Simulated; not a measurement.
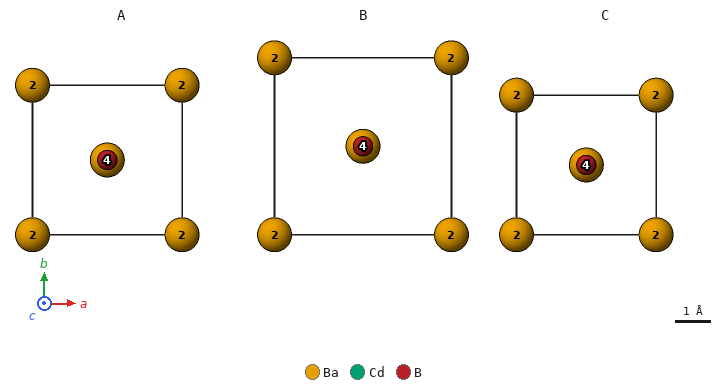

3 geometries from one relaxation of crystalline Ba$_{2}$CdB$_{2}$ (a generated structure, set up in P4/mmm) (coarse preliminary run), in shuffled order. A ball-and-stick model of the cell of the calculation, seen along the c axis.

All numbers below come from DFT PBE, scalar-relativistic, plane waves, PAW. Settings: plane-wave cutoff 420 eV; k-point mesh 4 × 4 × 4; occupations gaussian; smearing width 0.1 eV; no spin polarisation; cell and atoms relaxed; force threshold 0.04 eV/Å; at most 70 steps.

Q: Order the frames from highest to lowest energy.

A: C, A, B. They are steps 0, 3, 11, at +1339 meV per atom, +170 meV per atom relative to the last. After 9 accepted moves (11 points after the start) the energy has fallen by 1339 meV per atom. The largest force component goes from 6.7 to 0.015 eV/Å. The pressure goes from 37.96 to −0.04 GPa. At 2 points the geometry stayed and the basis and grid were re-selected for the new cell (energy shift of 33.3 meV per atom at most each time). The largest moves relative to the cell, 0.16 Å, are those of B atoms. Ba and Cd stay in place. The volume changes by +99.4 %, with a = b 4.028 → 5.106 Å (+26.8 %), c 7.267 → 9.018 Å (+24.1 %). Near-neighbour distances that change, for instance: Ba–Ba 2.848 → 3.610 Å, B–Ba 1.767 → 2.351 Å, B–Cd 1.866 → 2.158 Å. The space group stays P4/mmm (No. 123).

Limits of the set-up: the k-point mesh is coarse for a cell with partly filled bands.

Cost: the PBE cell relaxation behind this (5 atoms in its input) took 40 s on one thread of Intel Xeon 6975P-C (Granite Rapids), with a peak memory of 0.59 GiB. The command was `dft run input.yaml --threads 1 --pin off --max-ram 2560MiB --backend cpu --events-out ev --progress --plain --runs-dir out`. The host was shared with other jobs. The program was a development build.
